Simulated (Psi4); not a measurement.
## Field calculation of HF

HF, SMILES F, computed with MP12/3-21G, RHF, in an applied electric field (Psi4 1.11).

The geometry comes from this level: PBE0-D4/def2-TZVP.

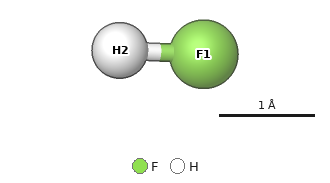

*The structure as given in the input (ball-and-stick view, seen at a tilt; atoms are numbered from 1 in the order of the input).*

**Input file (job.py)**
```python
import psi4

psi4.set_memory('1600 MB')
psi4.set_num_threads(1)
psi4.set_output_file('run.log', False)

mol = psi4.geometry("""
0 1
F     -0.73699319     0.27325440    -0.37114221
H      0.73699319    -0.27325440     0.37114221
units bohr
symmetry c1
no_reorient
no_com
""")

psi4.set_options({
    'reference': 'rhf',
    'scf_type': 'disk_df',
    'freeze_core': True,
    'perturb_h': True,
    'perturb_with': 'dipole',
    'perturb_dipole': [0.0, 0.0, 0.005],
})

energy_value = psi4.energy('mp12/3-21G', molecule=mol)
print(f'total energy {energy_value:.8f} hartree = {energy_value * 27.211386:.5f} eV')
```

Run on 1 thread of INTEL XEON PLATINUM @ 2.30GHz (Emerald Rapids), 24 GiB of memory available, shared host.

Launched with:
```bash
python job.py
```

**Log**
```
h
    h
    h

    -----------------------------------------------------------------------

    Memory:     1.5 GiB
    Threads:    1
                ecpint, einsums, f̶o̶r̶t̶e̶, gauxc, gcp, g̶d̶m̶a̶, geometric, g̶p̶u̶_̶d̶f̶c̶c̶,
                i̶n̶t̶e̶g̶r̶a̶t̶o̶r̶x̶x̶, i̶p̶i̶, libefp, m̶d̶i̶, m̶p̶2̶d̶, m̶r̶c̶c̶, ooo,
                o̶p̶e̶n̶f̶e̶r̶m̶i̶o̶n̶p̶s̶i̶4̶, pcmsolver, p̶s̶i̶4̶f̶o̶c̶k̶c̶i̶, p̶s̶i̶x̶a̶s̶,
                p̶y̶e̶i̶n̶s̶u̶m̶s̶, r̶e̶s̶p̶, s̶i̶m̶i̶n̶t̶, s̶n̶s̶m̶p̶2̶,
                v̶2̶r̶d̶m̶_̶c̶a̶s̶s̶c̶f̶

   => Loading Basis Set <=

    Name: 3-21G
    Role: ORBITAL
    Keyword: BASIS

         ---------------------------------------------------------
                                   SCF
                              RHF Reference
                        1 Threads,   1525 MiB Core
         ---------------------------------------------------------

  ==> Geometry <==

    Molecular point group: c1
    Full point group: C_inf_v

    Geometry (in Bohr), charge = 0, multiplicity = 1:

       Center              X                  Y                   Z               Mass
    ------------   -----------------  -----------------  -----------------  -----------------
         F           -0.736993190000     0.273254400000    -0.371142210000    18.998403162730
         H            0.736993190000    -0.273254400000     0.371142210000     1.007825032230

  Running in c1 symmetry.

  Rotational constants: A = ************  B =      3.98247  C =      3.98247 [cm^-1]
  Rotational constants: A = ************  B = 119391.39199  C = 119391.39199 [MHz]
  Nuclear repulsion =    5.162106615655543

  Charge       = 0
  Multiplicity = 1
  Electrons    = 10
  Nalpha       = 5
  Nbeta        = 5

  ==> Algorithm <==

  SCF Algorithm Type is DISK_DF.
  DIIS enabled.
  MOM disabled.
  Fractional occupation disabled.
  Guess Type is SAD.
  Energy threshold   = 1.00e-08
  Density threshold  = 1.00e-08
  Integral threshold = 1.00e-12

  ==> Primary Basis <==

  Basis Set: 3-21G
    Blend: 3-21G
    Number of shells: 7
    Number of basis functions: 11
    Number of Cartesian functions: 11
    Spherical Harmonics?: false
    Max angular momentum: 1

   => Loading Basis Set <=

    Name: (3-21G AUX)
    Role: JKFIT
    Keyword: DF_BASIS_SCF

  ==> Integral Setup <==

  ==> DiskDFJK: Density-Fitted J/K Matrices <==

    J tasked:                  Yes
    K tasked:                  Yes
    wK tasked:                  No
    Integrals threads:           1
    Memory [MiB]:             1144
    Algorithm:                Core
    Integral Cache:           NONE
    Schwarz Cutoff:          1E-12
    Fitting Condition:       1E-10

   => Auxiliary Basis Set <=

  Basis Set: (3-21G AUX)
    Blend: DEF2-UNIVERSAL-JKFIT
    Number of shells: 31
    Number of basis functions: 113
    Number of Cartesian functions: 113
    Spherical Harmonics?: false
    Max angular momentum: 4

  Perturbing V by 0.005000 mu(z).
  Minimum eigenvalue in the overlap matrix is 1.5571155986E-01.
  Reciprocal condition number of the overlap matrix is 5.9798471924E-02.
    Using symmetric orthogonalization.

  ==> Pre-Iterations <==

  SCF Guess: Superposition of Atomic Densities via on-the-fly atomic UHF (no occupation information).

   -------------------------
    Irrep   Nso     Nmo
   -------------------------
     A         11      11
   -------------------------
    Total      11      11
   -------------------------

  ==> Iterations <==

                           Total Energy        Delta E     RMS |[F,P]|

   @DF-RHF iter SAD:   -99.11204565008948   -9.91120e+01   0.00000e+00
   @DF-RHF iter   1:   -99.42086710442570   -3.08821e-01   2.67317e-02 ADIIS/DIIS
   @DF-RHF iter   2:   -99.45287264957875   -3.20055e-02   1.34117e-02 ADIIS/DIIS
   @DF-RHF iter   3:   -99.45772917767763   -4.85653e-03   1.69716e-03 ADIIS/DIIS
   @DF-RHF iter   4:   -99.45804415479752   -3.14977e-04   4.06500e-04 ADIIS/DIIS
   @DF-RHF iter   5:   -99.45805806560887   -1.39108e-05   2.45749e-05 DIIS
   @DF-RHF iter   6:   -99.45805814343750   -7.78286e-08   1.85439e-06 DIIS
   @DF-RHF iter   7:   -99.45805814371114   -2.73644e-10   2.41504e-07 DIIS
   @DF-RHF iter   8:   -99.45805814371955   -8.41283e-12   7.58908e-08 DIIS
   @DF-RHF iter   9:   -99.45805814372065   -1.09424e-12   1.39317e-08 DIIS
   @DF-RHF iter  10:   -99.45805814372061    4.26326e-14   3.92407e-10 DIIS
  Energy and wave function converged.

  ==> Post-Iterations <==

    Orbital Energies [Eh]
    ---------------------

    Doubly Occupied:

       1A    -26.113841     2A     -1.552148     3A     -0.703931
       4A     -0.597796     5A     -0.597787

    Virtual:

       6A      0.266687     7A      1.223476     8A      2.234896
       9A      2.234899    10A      2.422532    11A      3.685377

    Final Occupation by Irrep:
              A
    DOCC [     5 ]
    NA   [     5 ]
    NB   [     5 ]

  @DF-RHF Final Energy:   -99.45805814372061

   => Energetics <=

    Nuclear Repulsion Energy =              5.1621066156555431
    One-Electron Energy =                -150.1093219066290203
    Two-Electron Energy =                  45.4891571472528682
    Total Energy =                        -99.4580581437206064

Computation Completed

Properties will be evaluated at   0.000000,   0.000000,   0.000000 [a0]

Properties computed using the SCF density matrix

 Multipole Moments:

 ------------------------------------------------------------------------------------
     Multipole            Electronic (a.u.)      Nuclear  (a.u.)        Total (a.u.)
 ------------------------------------------------------------------------------------

 L = 1.  Multiply by 2.5417464519 to convert [e a0] to [Debye]
 Dipole X            :          6.6096747           -5.8959455            0.7137292
 Dipole Y            :         -2.4506640            2.1860352           -0.2646288
 Dipole Z            :          3.3266204           -2.9691377            0.3574827
 Magnitude           :                                                    0.8409707

 ------------------------------------------------------------------------------------

	total time  =          0 seconds =       0.00 minutes
 MINTS: Wrapper to libmints.

   Calculation information:
      Number of threads:                 1
      Number of atoms:                   2
      Number of AO shells:               7
      Number of SO shells:               7
      Number of primitives:             12
      Number of atomic orbitals:        11
      Number of basis functions:        11

      Number of irreps:                  1
      Integral cutoff                 1.00e-12
      Number of functions per irrep: [  11 ]

 OEINTS: Overlap, kinetic, potential, dipole, and quadrupole integrals
         stored in file 35.

      Computing two-electron integrals...done
      Computed 1389 non-zero two-electron integrals.
        Stored in file 33.

         ---------------------------------------------------------
                          Configuration Interaction
                            (a 'D E T C I' module)

         ---------------------------------------------------------

   ==> Parameters <==

    EX LEVEL       =        8      H0 BLOCKSIZE  =        1
    VAL EX LEVEL   =        0      H0 GUESS SIZE =        1
    H0COUPLINGSIZE =        0      H0 COUPLING   =       NO
    MAXITER        =       24      NUM PRINT     =       20
    NUM ROOTS      =        1      ICORE         =        1
    PRINT LVL      =        1      FCI           =      YES
    R CONV         = 1.00e-04      MIXED         =      YES
    E CONV         = 1.00e-06      MIXED4        =      YES
    R4S            =       NO      REPL OTF      =       NO
    DIAG METHOD    =      SEM      FOLLOW ROOT   =        0
    PRECONDITIONER = DAVIDSON      UPDATE        = DAVIDSON
    S              =   0.0000      Ms0           =      YES
    GUESS VECTOR   =     UNIT      OPENTYPE      =     NONE
    COLLAPSE SIZE  =        1      HD AVG        = ORB_ENER
MPN options:
    MPN            =      YES      MPN SCHMIDT   =       NO
    ZAPTN          =       NO      MPN WIGNER    =      YES
    PERT Z         =   1.0000
    MAX NUM VECS   =        7      REF SYM       =     AUTO
    IOPEN        =       NO

    EX ALLOW       =  1  1  1  1  1  1  1  1
    STATE AVERAGE  =  0(1.00)

   ==> CI Orbital and Space information <==

   ------------------------------------
               Space    Total     A
   ------------------------------------
                 Nso       11    11
                 Nmo       11    11
               Ndocc        5     5
               Nsocc        0     0
   ------------------------------------
              CI Spaces
   ------------------------------------
        Dropped DOCC        1     1
              Active       10    10
        Dropped UOCC        0     0
   ------------------------------------

   ==> Setting up CI strings <==

    There are 210 alpha and 210 beta strings
    The CI space requires 44100 (4.41E+04) determinants and 25 blocks

   ==> Transforming CI integrals <==

	Presorting SO-basis two-electron integrals.
	Sorting File: SO Ints (nn|nn) nbuckets = 1
	Constructing frozen core operators
	Starting first half-transformation.
	Sorting half-transformed integrals.
	First half integral transformation complete.
	Starting second half-transformation.
	Two-electron integral transformation complete.

   ==> Starting MPn CI Computation <==

 orb_energy[0] = -26.113841
   CalcInfo_->escf =       -99.458058143720606
   CalcInfo_->e0   =       -59.131007608623612
   CalcInfo_->enuc =         5.162106615655543
   CalcInfo_->e1   =       -45.489157150752540

   n         Corr. Energy                  E(MPn)               n         Corr. Energy                  E(MPn)

   0          0.000000000000000       -53.968900992968067
   1        -45.489157150752540       -99.458058143720606
   1        -45.489178614481176       -99.458079607449235
   2         -0.120714887602849       -99.578773031323450       2        -0.120714887602849       -99.578773031323450
                                                                3        -0.000701107647332       -99.579474138970781
   3         -0.000701107647332       -99.579474138970781       4        -0.003120305844506       -99.582594444815285
                                                                5        -0.000463992715185       -99.583058437530468
   4         -0.003120305844506       -99.582594444815285       6        -0.000179916994380       -99.583238354524852
                                                                7        -0.000058600822187       -99.583296955347038
   5         -0.000463992715185       -99.583058437530468       8        -0.000019338895824       -99.583316294242863
                                                                9        -0.000006650411647       -99.583322944654512
   6         -0.000179916994380       -99.583238354524852      10        -0.000002318898893       -99.583325263553405
                                                               11        -0.000000753651833       -99.583326017205238
   7         -0.000058600822187       -99.583296955347038      12        -0.000000263727826       -99.583326280933065
                                                               13        -0.000000078105567       -99.583326359038637

    MP12 energy saved

    EMPn = -99.5833262809331

   ==> Energetics <==

    SCF energy =          -99.458058143720606
    Total MP energy =     -99.583326280933065

		 "A good bug is a dead bug"

			 - Starship Troopers

		 "I didn't write FORTRAN.  That's the problem."
```

**Standard output**
```
total energy -99.58332628 hartree = -2709.80033 eV
```

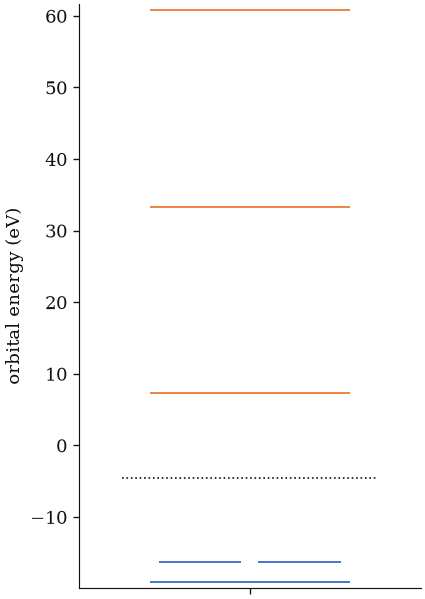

*Orbital energies near the frontier (SCF reference); the dotted line parts filled from empty levels, and levels within 0.02 eV of each other stand side by side.*

Highest filled −16.27 eV, lowest empty 7.26 eV, 23.53 eV apart.

**Results in brief**

| quantity | value |
| --- | --- |
| outcome | converged |
| total energy | −99.583326 hartree |
| SCF energy | −99.458058 hartree |
| MP2 energy | −99.578773 hartree |
| correlation energy | −0.125268 hartree |
| basis functions | 11 |
| HOMO of the SCF reference | −16.27 eV |
| LUMO of the SCF reference | 7.26 eV |
| wall time | 1.2 s |
| peak memory | 0.19 GiB |
